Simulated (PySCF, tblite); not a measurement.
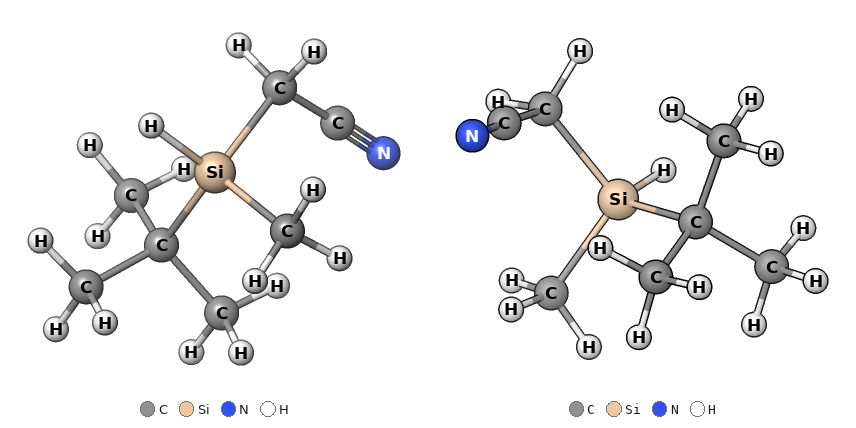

The same structure drawn twice, from different directions.

The computed structure is the end point of a GFN2-xTB optimisation. A GFN2-xTB frequency run at this geometry shows a minimum.

Identify the structure.

The molecule is C₇H₁₅NSi. SMILES: `C[Si@@H](CC#N)C(C)(C)C`. It has no ring. Among its groups: nitrile, Si–H bond. This geometry has C1 symmetry. Coordination: 6 C tetrahedral; 1 Si tetrahedral; 1 C linear.

The parts below concern this one geometry. Atoms keep their numbers from picture to picture.

**Charges**

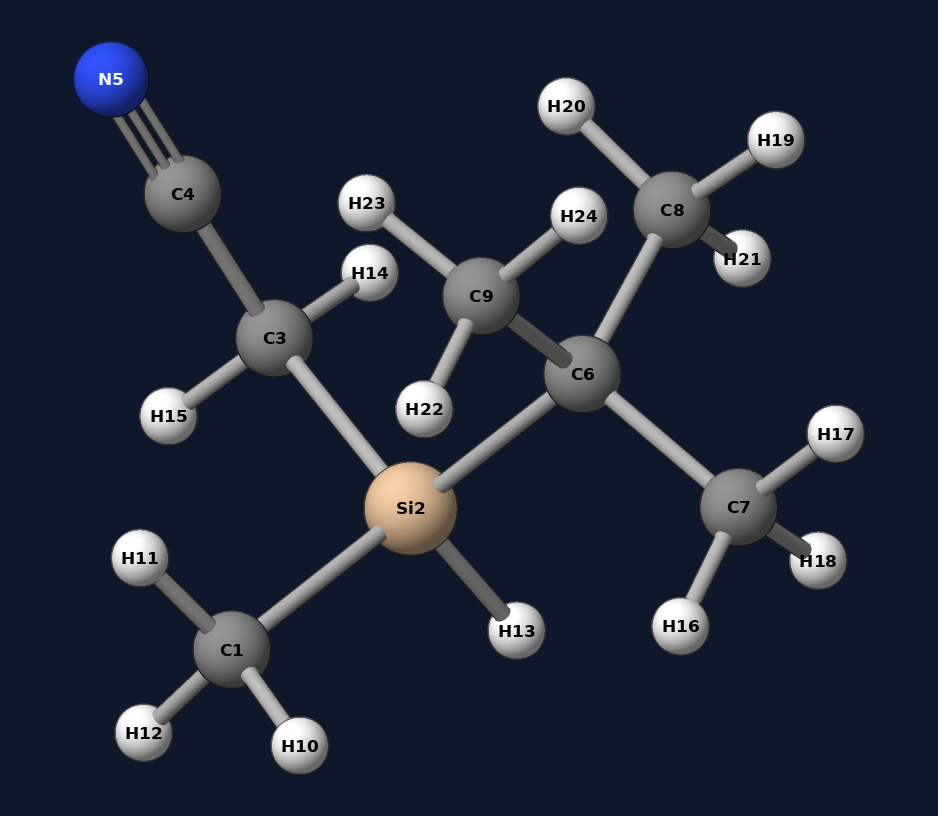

The questions are on ESP-fitted charges. A GFN2-xTB frequency run at this geometry shows a minimum. Method: PBE0/pcSseg-1, gas phase (PySCF 2.14.0).

> Which atom carries the highest charge (most positive or least negative)?

Si2 (0.71 e).

> And the lowest?

C1 (−0.72 e).

List the ESP-fitted charges.

| atom | value (e) |
| --- | --- |
| C1 | −0.72 |
| Si2 | 0.71 |
| C3 | −0.68 |
| C4 | 0.49 |
| N5 | −0.53 |
| C6 | 0.47 |
| C7 | −0.56 |
| C8 | −0.48 |
| C9 | −0.56 |
| H10 | 0.16 |
| H11 | 0.18 |
| H12 | 0.18 |
| H13 | −0.18 |
| H14 | 0.19 |
| H15 | 0.22 |
| H16 | 0.12 |
| H17 | 0.15 |
| H18 | 0.11 |
| H19 | 0.13 |
| H20 | 0.12 |
| H21 | 0.09 |
| H22 | 0.12 |
| H23 | 0.15 |
| H24 | 0.14 |

**Electronic properties**

A GFN2-xTB frequency run at this geometry shows a minimum. Properties computed with PBE0/pcSseg-1, gas phase (PySCF 2.14.0).

Predict the main results.

- dipole moment: 3.65 D
- HOMO energy (Kohn–Sham orbital): −8.02 eV
- LUMO energy (Kohn–Sham orbital): 0.74 eV
- HOMO–LUMO gap: 8.76 eV

**Quadrupole coupling**

A GFN2-xTB frequency run at this geometry shows a minimum. Electric field gradients from the ground-state density, PBE0/pcSseg-1 (PySCF 2.14.0), non-relativistic apart from any core potentials.

Give the largest field-gradient component, the quadrupole coupling constant and the asymmetry for 14N at N5 (Q = 20.44 mb), 2H at H10 (Q = 2.86 mb), 2H at H11 (Q = 2.86 mb).

```
atom  V_zz (a.u.)  e²qQ/h (MHz)     η
  N5       −0.921         −4.43  0.13
 H10        0.327         0.220  0.01
 H11        0.321         0.216  0.01
```

The geometry is semi-empirical. Around Si such bond lengths and angles can be off by a tenth of an ångström or more and by several degrees, and values that hang on the shape move with them.

Wall time with 24 atoms in the input: PBE0/pcSseg-1 NMR shielding in PySCF, 1.8 min, on one thread of Arm Neoverse N1. The hosts were shared with other jobs.
